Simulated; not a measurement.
# Transmission: Pt chain with two P atoms in line

The transmission of a Pt chain with two P atoms in line, at zero bias (PBE). The grey steps count the channels that the perfect lead has open at each energy, the most that could pass. Spin–orbit coupling is left out. Both spins are treated alike.

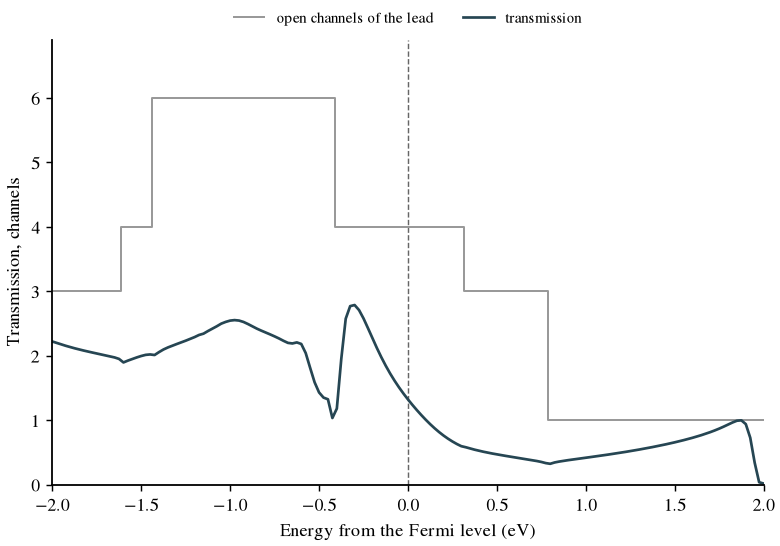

At the Fermi level the lead offers four channels for each spin, of which 1.32 get through. That makes a conductance of 1.32 G₀ (G₀ = 2e²/h). The leads are straight, evenly spaced chains, which a free chain of such atoms needn't be. Between the leads the chain isn't straight: an atom stands 0.6 Å off the axis.

Unless a measurement is named, the values are calculated.

Cost of the run (SCF and transmission, PBE, PPt8, 18 atoms, k-mesh 1×1×2, cutoff 420 eV): 3 min of wall time on 4 threads of Arm Neoverse V1, shared host.
